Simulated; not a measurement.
# Phonon sideband

A model of a colour centre with displaced harmonic modes; the modes are chosen for illustration and stand for no material. The left panel shows one vibration and how strongly an electronic transition excites it, the right one the spectrum that follows at 77 K. The transition without any vibration lies at 4.635 eV (dashed).

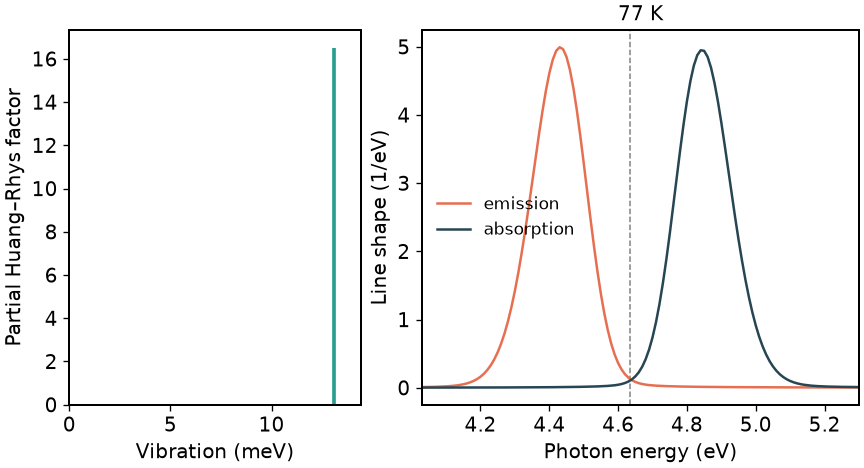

The Huang–Rhys factor is 16.50, the mean number of quanta that the transition leaves behind at low temperature, and the relaxation energy 0.22 eV. At absolute zero the zero-phonon line has a share exp(−16.50) = 6.8 × 10⁻⁸ of the line shape, before the factor of the photon energy that emission and absorption add, so the spectrum is all sideband. Emission peaks at 4.430 eV and absorption at 4.840 eV, on either side of the zero-phonon line.

Unless a measurement is named, the values are calculated.

Run time: 0.07 s on 1 thread of Arm Neoverse N1, shared host (sum-sidebands (post-processing)).
